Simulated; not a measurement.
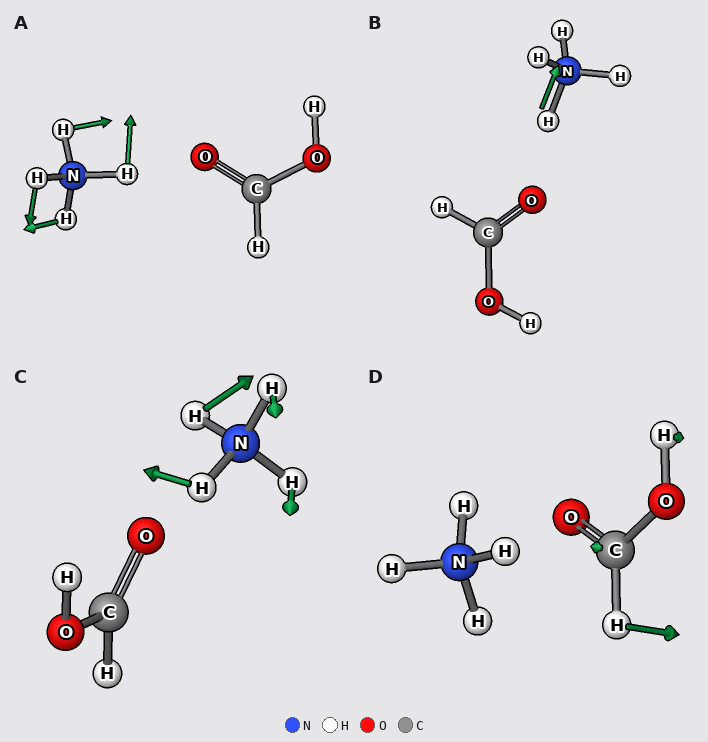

4 normal modes of one molecule or complex, as arrows. State: charge +1, singlet. Harmonic vibrations computed with RKS PBE0-D4/def2-TZVP at a stationary point of the same level.

### Match the panels to the wavenumbers 382 cm⁻¹, 1089 cm⁻¹, 1736 cm⁻¹, 2621 cm⁻¹.

A: 1736 cm⁻¹, H–N–H bending
B: 2621 cm⁻¹, N–H stretching
C: 382 cm⁻¹
D: 1089 cm⁻¹

The PBE0-D4/def2-TZVP vibrational analysis behind this (10 atoms in its input) took 53 s on 4 threads of AMD EPYC 7R43. The host was shared, and the program was a development build.
